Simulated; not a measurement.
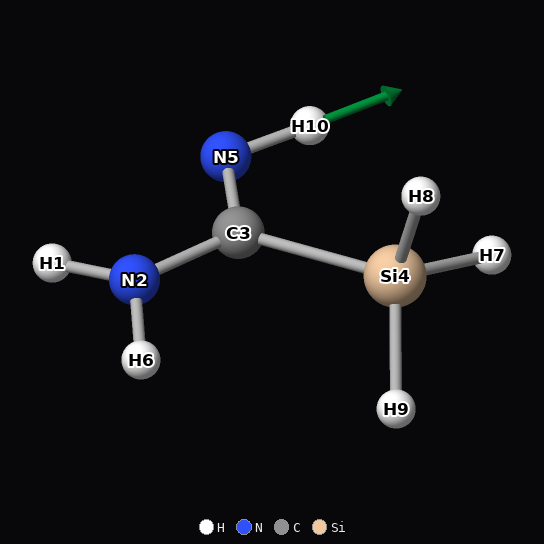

The arrows show one normal mode. Harmonic vibrations computed with RKS PBE0-D4/def2-TZVP at a stationary point of the same level.

> What kind of motion is it?

Mostly N–H stretching.

> Estimate its harmonic wavenumber.

3532 cm⁻¹; it is mode 22 of 24 counted from the lowest.

Run time: a run of the PBE0-D4/def2-TZVP vibrational analysis behind this (10 atoms in its input) took 82 s on 4 threads of Arm Neoverse V1. The host was shared, so the time is rough. The program was a development build.
